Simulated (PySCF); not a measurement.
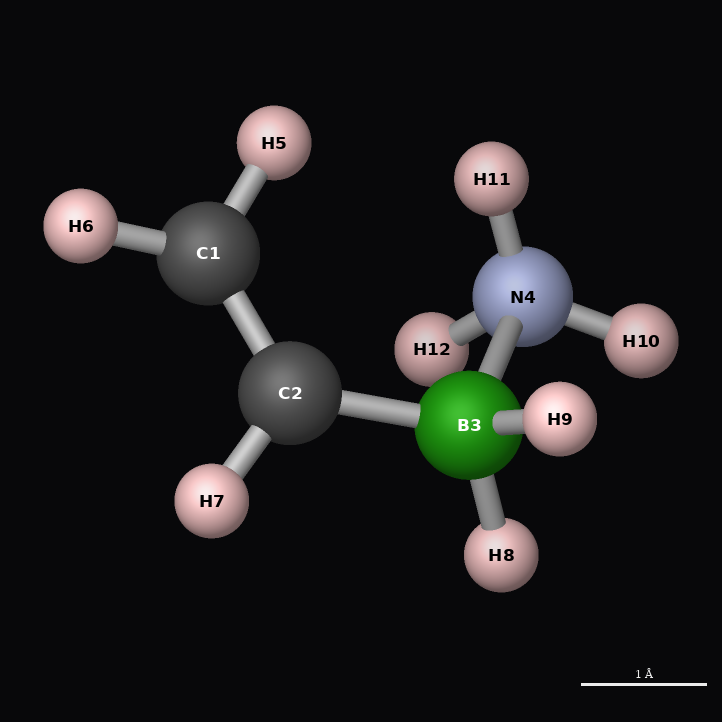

Atoms carry their numbers in the input. Geometry: a frame of a GFN2-xTB molecular-dynamics simulation, not a minimum.

Give these bond angles: C2–C1–H5, C2–C1–H6, C1–C2–B3, C1–C2–H7, B3–C2–H7, C2–B3–N4, C2–B3–H8, C2–B3–H9, N4–B3–H8, N4–B3–H9, B3–N4–H10, B3–N4–H11, B3–N4–H12.

```
    angle  degrees
 C2–C1–H5    119.6
 C2–C1–H6    126.2
 C1–C2–B3    127.6
 C1–C2–H7    114.7
 B3–C2–H7    117.3
 C2–B3–N4    105.8
 C2–B3–H8    116.1
 C2–B3–H9    117.2
 N4–B3–H8     96.4
 N4–B3–H9    115.2
B3–N4–H10     94.9
B3–N4–H11    103.7
B3–N4–H12     90.3
```

Timing: the PBE0/pcSseg-1 NMR shielding run behind this (12 atoms in its input) took 14 s of wall time on one thread (processor not recorded).
